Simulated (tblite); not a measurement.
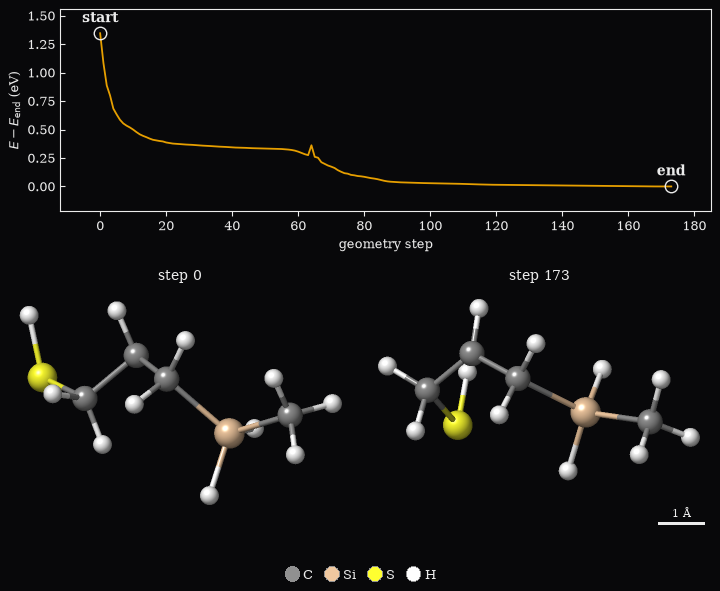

First and last geometry of a relaxation of C₄H₁₁SSi (multiplicity 2), with the history of the run. The picture is a ball-and-stick view, seen at a tilt.

Method: GFN2-xTB geometry optimisation, gas phase (tblite 0.8.0). 

> Read the history and describe the run.

It converged. The energy falls by 1.346 eV in 173 geometry steps. The largest move after the best rigid fit is that of an H atom, 2.19 Å. By element the largest moves are H 2.19 Å, S 1.63 Å, C 0.92 Å, Si 0.55 Å. Among the contacts that change: C–S 1.799 → 1.957 Å, C–C 1.519 → 1.429 Å, C–Si 1.862 → 1.950 Å, H–S 1.411 → 1.329 Å. Bond angles that change, for instance: C–C–C 107.0° → 122.5°, S–C–H 114.2° → 100.7°, C–S–H 107.7° → 94.6°. Among other motions, groups turn about C–Si by about 55°, C–Si by about 25°.

Timing: the GFN2-xTB geometry optimisation behind this (17 atoms in its input) took 1.3 s (wall time) on one thread of Arm Neoverse V1, with a peak memory of 0.18 GiB. The host was shared with other jobs.
